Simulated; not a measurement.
Geometry relaxation of C3H5Si (charge +1) (part 2 of 2)

C3H5Si, charge +1; RKS PBE-D4/def2-SVP.

**Trajectory as extended XYZ, continued**
```
9
Properties=species:S:1:pos:R:3:forces:R:3 step=8 energy=-11043.27966
C     0.0303    1.1964   -1.2139   -0.9696  -1.8920   0.6987
Si   -0.2072   -1.1511    0.8084    0.0965  -0.3593  -0.2295
C     0.3823    0.5741    0.0075   -1.0771   0.3936  -1.4406
C    -0.8611    0.1207   -1.3569    1.4822   1.7125   0.6166
H     0.2518    2.1645   -1.6574    0.2792   0.3996  -0.2769
H     1.0458    1.1723    0.6685    0.1165  -0.0999   0.2377
H     1.1525   -1.7314    1.0238    0.1725   0.0196   0.0937
H    -0.9756   -1.9446   -0.1835   -0.0708  -0.2920   0.3068
H    -0.9028   -0.7148    2.0553   -0.0293   0.1179  -0.0064
9
Properties=species:S:1:pos:R:3:forces:R:3 step=9 energy=-11043.53971
C     0.0503    1.2768   -1.2386   -1.2662  -2.6766   1.1671
Si   -0.2402   -1.1906    0.7781    0.1550  -0.4331  -0.2101
C     0.3449    0.5725   -0.0558   -0.5453   1.0741  -1.2102
C    -0.8349    0.1713   -1.2286    1.5666   1.7384   0.4101
H     0.3014    2.2272   -1.6913    0.2578   0.5370  -0.3462
H     1.0314    1.0930    0.6639   -0.1004  -0.3928   0.0370
H     1.1730   -1.6575    1.0220   -0.0742   0.0889   0.0184
H    -0.9906   -2.1249   -0.1101    0.0310  -0.0326   0.2515
H    -0.9192   -0.6816    2.0121   -0.0243   0.0966  -0.1176
9
Properties=species:S:1:pos:R:3:forces:R:3 step=10 energy=-11043.59826
C     0.0386    1.3125   -1.2169   -0.0196   0.0099  -0.2132
Si   -0.2534   -1.2400    0.7310   -0.1983  -0.3108  -0.1123
C     0.2883    0.5899   -0.0980    2.8200   1.9512   2.0692
C    -0.7758    0.2218   -1.0618   -1.5341  -1.0668  -0.8630
H     0.3322    2.2320   -1.7324   -0.0764   0.1387  -0.1752
H     1.0353    0.9771    0.6867   -0.8029  -0.7320  -0.5782
H     1.2264   -1.5503    1.0027   -0.5782   0.0034  -0.1629
H    -1.0259   -2.2628   -0.0664    0.3054   0.1585   0.3007
H    -0.9497   -0.5939    1.9068    0.0842  -0.1522  -0.2652
9
Properties=species:S:1:pos:R:3:forces:R:3 step=11 energy=-11043.80190
C     0.0463    1.3343   -1.2241    0.0171  -0.2380   0.3572
Si   -0.2633   -1.2452    0.7211   -0.5954   0.0647  -0.4338
C     0.3586    0.6546   -0.0844    0.9576   1.2397   0.1259
C    -0.7708    0.2357   -1.0579   -0.1904  -0.8288   0.3570
H     0.2885    2.2656   -1.7493   -0.1028   0.0518  -0.2300
H     1.0859    1.0320    0.6799   -0.2570  -0.4861  -0.0307
H     1.1474   -1.6322    0.9781    0.2994   0.1444   0.0076
H    -0.9834   -2.3371    0.0312   -0.1262  -0.0695  -0.1988
H    -0.9929   -0.6214    1.8572   -0.0023   0.1217   0.0458
9
Properties=species:S:1:pos:R:3:forces:R:3 step=12 energy=-11044.28327
C     0.0428    1.3328   -1.1887    0.0112  -0.2682   0.5618
Si   -0.3190   -1.2663    0.6525   -1.4515  -0.1158  -0.8312
C     0.4763    0.7554   -0.0358   -0.8075   1.1737  -1.9616
C    -0.7136    0.1847   -0.8787    1.9015  -0.0309   1.5206
H     0.1995    2.2430   -1.8130   -0.3748  -0.5140  -0.0356
H     1.2049    1.0716    0.7150    0.2321  -0.3333   0.5539
H     1.0839   -1.5950    0.9004    0.7196   0.1559   0.0376
H    -0.9883   -2.4527    0.0729   -0.1824  -0.1625  -0.1348
H    -1.0702   -0.5871    1.7272   -0.0483   0.0950   0.2893
9
Properties=species:S:1:pos:R:3:forces:R:3 step=13 energy=-11045.03909
C     0.0471    1.3781   -1.1816   -1.0965  -0.5229  -0.5034
Si   -0.3881   -1.3021    0.6068   -1.2629  -0.8600  -0.5773
C     0.5132    0.8769   -0.0473    0.1821   0.5432  -0.1772
C    -0.5812    0.1497   -0.7402    2.6502   1.3691   1.0314
H     0.1434    2.2404   -1.8796   -0.4466  -0.5259  -0.1090
H     1.2666    1.0858    0.7292   -0.1221  -0.3364   0.2259
H     1.0382   -1.5912    0.8598    0.4124   0.3199  -0.0501
H    -1.0159   -2.5515    0.1073   -0.2635  -0.0398  -0.0608
H    -1.1072   -0.5999    1.6974   -0.0530   0.0529   0.2206
9
Properties=species:S:1:pos:R:3:forces:R:3 step=14 energy=-11045.72345
C     0.0344    1.4035   -1.1959   -0.4664  -0.5107  -0.0019
Si   -0.4598   -1.3632    0.5822   -0.2162  -0.2661  -0.2919
C     0.5619    0.9672   -0.0440    1.1510   1.1237   0.4161
C    -0.4070    0.1641   -0.6440    0.6834   0.1324   0.2932
H     0.0645    2.2157   -1.9483   -0.3765  -0.3811  -0.1552
H     1.3016    1.0917    0.7663   -0.1628   0.0448  -0.0386
H     1.0145   -1.5623    0.8330   -0.1972   0.1327  -0.0753
H    -1.0733   -2.6120    0.1006   -0.3682  -0.1508  -0.1569
H    -1.1207   -0.6184    1.7019   -0.0471  -0.1250   0.0106
9
Properties=species:S:1:pos:R:3:forces:R:3 step=15 energy=-11046.00786
C     0.0237    1.3274   -1.1707   -0.2524   0.1164  -0.1979
Si   -0.4639   -1.3406    0.5579   -0.3912  -1.6163   0.4636
C     0.6069    1.0495    0.0087    0.8237   0.3553   0.0495
C    -0.3056    0.1251   -0.5275    0.7395   1.6184  -0.1738
H    -0.0395    2.0541   -2.0014   -0.2448  -0.3224  -0.1081
H     1.3780    1.2133    0.7879   -0.3301   0.2053  -0.1036
H     0.9961   -1.5595    0.8157   -0.0440  -0.1127   0.0624
H    -1.1492   -2.4976   -0.0435   -0.2315  -0.2232  -0.0578
H    -1.1303   -0.6855    1.7247   -0.0691  -0.0208   0.0657
9
Properties=species:S:1:pos:R:3:forces:R:3 step=16 energy=-11046.36993
C     0.0383    1.3497   -1.1758   -0.0616   0.3053  -0.1412
Si   -0.5012   -1.4509    0.5669    0.0569   0.5552  -0.1353
C     0.6991    1.2015    0.0038   -0.2682  -0.6917  -0.3425
C    -0.2029    0.2003   -0.4209    0.5662   0.1791   0.4822
H    -0.1248    1.9786   -2.0823   -0.0534  -0.3780   0.2881
H     1.4530    1.3938    0.7808   -0.0222   0.4481  -0.0607
H     0.9563   -1.6635    0.8465   -0.0772  -0.2680   0.0167
H    -1.2469   -2.5431   -0.1069   -0.0557   0.0403  -0.1250
H    -1.1549   -0.7802    1.7398   -0.0848  -0.1903   0.0177
9
Properties=species:S:1:pos:R:3:forces:R:3 step=17 energy=-11046.52932
C     0.0416    1.3255   -1.1708   -0.0261  -0.0633   0.1560
Si   -0.5110   -1.4469    0.5631    0.2013   0.0003   0.1243
C     0.7448    1.2892    0.0016    0.0771  -0.6014  -0.0742
C    -0.0908    0.2095   -0.3206    0.0650   0.6870  -0.2659
H    -0.2077    1.8728   -2.1204    0.1030  -0.4312   0.5797
H     1.5044    1.5790    0.7567   -0.2573   0.3927  -0.3316
H     0.9245   -1.8069    0.8757   -0.2814  -0.1416  -0.0218
H    -1.2971   -2.4611   -0.2150    0.1005   0.2796  -0.0253
H    -1.1926   -0.8748    1.7814    0.0179  -0.1220  -0.1413
9
Properties=species:S:1:pos:R:3:forces:R:3 step=18 energy=-11046.67505
C     0.0339    1.2787   -1.1383   -0.0841   0.1485  -0.2461
Si   -0.4998   -1.4474    0.5888    0.0275  -0.0873  -0.0659
C     0.7867    1.3204   -0.0076    0.1818  -0.1304   0.1662
C    -0.0382    0.2215   -0.2345    0.0001   0.0110   0.0256
H    -0.2709    1.7502   -2.0939    0.0144  -0.1542   0.1998
H     1.5416    1.7488    0.6699   -0.0500   0.2220  -0.1178
H     0.8868   -1.9253    0.9196   -0.1526  -0.0751   0.0055
H    -1.2847   -2.3137   -0.3472    0.0651   0.1312   0.0663
H    -1.2393   -0.9470    1.7949   -0.0022  -0.0655  -0.0337
9
Properties=species:S:1:pos:R:3:forces:R:3 step=19 energy=-11046.72121
C     0.0386    1.2564   -1.1162    0.0186  -0.0115   0.0024
Si   -0.4919   -1.4398    0.5856   -0.0101  -0.1903   0.0407
C     0.8306    1.3812   -0.0154   -0.0524  -0.0990   0.0089
C     0.0367    0.2437   -0.1595    0.0647   0.0952  -0.0151
H    -0.3273    1.6514   -2.0775   -0.0131  -0.0173   0.0312
H     1.5717    1.9280    0.5864    0.0031   0.0702  -0.0280
H     0.7980   -2.0701    0.9640    0.2272  -0.0439  -0.0043
H    -1.2754   -2.2095   -0.4083   -0.0869   0.0200  -0.2023
H    -1.2648   -1.0549    1.7926   -0.1508   0.1767   0.1663
9
Properties=species:S:1:pos:R:3:forces:R:3 step=20 energy=-11046.72582
C     0.0342    1.2016   -1.0838    0.1516  -0.1083   0.2924
Si   -0.4879   -1.4752    0.6111    0.0046   0.1737  -0.2648
C     0.8530    1.3967   -0.0059   -0.1423   0.0493  -0.0811
C     0.0942    0.2247   -0.0839    0.1092   0.3381  -0.2261
H    -0.3840    1.5401   -2.0480    0.0498  -0.0188   0.1087
H     1.5751    2.0406    0.5394   -0.1766  -0.2400  -0.1387
H     0.8046   -2.1368    0.9549   -0.0169  -0.0988   0.0474
H    -1.2749   -2.0759   -0.5137    0.0713  -0.0395   0.1534
H    -1.2983   -1.0295    1.7817   -0.0508  -0.0557   0.1089
9
Properties=species:S:1:pos:R:3:forces:R:3 step=21 energy=-11046.73985
C     0.0371    1.2231   -1.0948   -0.0200  -0.0071  -0.0101
Si   -0.4839   -1.4591    0.6004   -0.0102  -0.0208  -0.0507
C     0.8430    1.3975   -0.0120    0.0072  -0.0109   0.0199
C     0.0845    0.2331   -0.1163    0.0115   0.0177  -0.0052
H    -0.3699    1.5833   -2.0518    0.0015   0.0036  -0.0054
H     1.5693    2.0044    0.5502    0.0000  -0.0039   0.0017
H     0.7941   -2.1388    0.9687    0.0240  -0.0032   0.0055
H    -1.2695   -2.1240   -0.4798    0.0073   0.0099   0.0217
H    -1.2886   -1.0332    1.7872   -0.0213   0.0147   0.0225
9
Properties=species:S:1:pos:R:3:forces:R:3 step=22 energy=-11046.74007
C     0.0340    1.2264   -1.0943    0.0003   0.0021  -0.0017
Si   -0.4828   -1.4606    0.5985    0.0014   0.0049  -0.0020
C     0.8440    1.3934   -0.0128   -0.0013  -0.0017  -0.0002
C     0.0832    0.2313   -0.1213   -0.0014  -0.0051   0.0026
H    -0.3740    1.5928   -2.0488    0.0000   0.0009   0.0012
H     1.5732    1.9949    0.5513    0.0007  -0.0004  -0.0006
H     0.7982   -2.1328    0.9748    0.0004   0.0005   0.0009
H    -1.2665   -2.1328   -0.4765    0.0003  -0.0018  -0.0011
H    -1.2932   -1.0263    1.7809   -0.0005   0.0006   0.0009
```

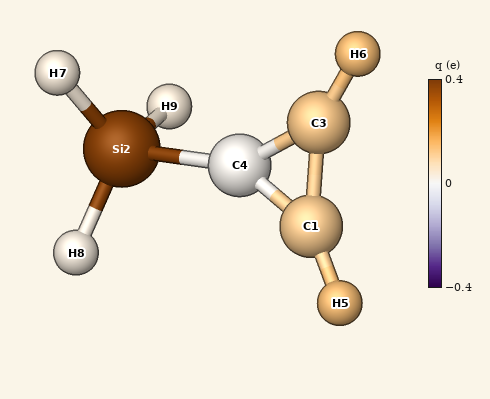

*Mulliken charges, as the colour of each atom (ball-and-stick view, seen at a tilt; atoms are numbered from 1 in the order of the input).*

By element: C +0.01 to +0.12, Si +0.38 and H +0.03 to +0.14 e.

This output came from the following input.

**Input file**
```yaml
crystal:
  periodic: [false, false, false]
  atoms:
    - {symbol: C, position_ang: [-0.034696, 0.989634, -1.027517]}
    - {symbol: Si, position_ang: [-0.055384, -0.829782, 0.706721]}
    - {symbol: C, position_ang: [0.355617, 0.489752, 0.175924]}
    - {symbol: C, position_ang: [-1.110950, -0.122069, -1.923124]}
    - {symbol: H, position_ang: [0.307903, 1.969305, -1.352506]}
    - {symbol: H, position_ang: [1.014910, 1.074048, 0.817697]}
    - {symbol: H, position_ang: [1.083435, -1.639691, 0.958790]}
    - {symbol: H, position_ang: [-0.913688, -1.567949, -0.150498]}
    - {symbol: H, position_ang: [-0.731014, -0.676989, 1.946309]}
basis:
  gaussian: {orbitals: def2-SVP}
total_charge: 1
hamiltonian: {xc: pbe, dispersion: d4}
relax: {f_tol: 0.03, max_steps: 250}
```

Run as:
```bash
dft run in.yaml --threads 2 --pin off --events-out ev --progress --plain --max-ram 4352MiB
```

**Summary**

```csv
quantity,value
outcome,converged
total energy,−11046.7401 eV
mean-field energy,−11046.5987 eV
dispersion energy,−0.1414 eV
SCF solution under orbital rotations,stable
largest force (length of the vector) at the end,0.006 eV/Å
hardware,"2 threads of Arm Neoverse V2, 23 GiB of memory available, shared host"
wall time,26 s (CPU time 48 s)
peak memory,0.15 GiB
```
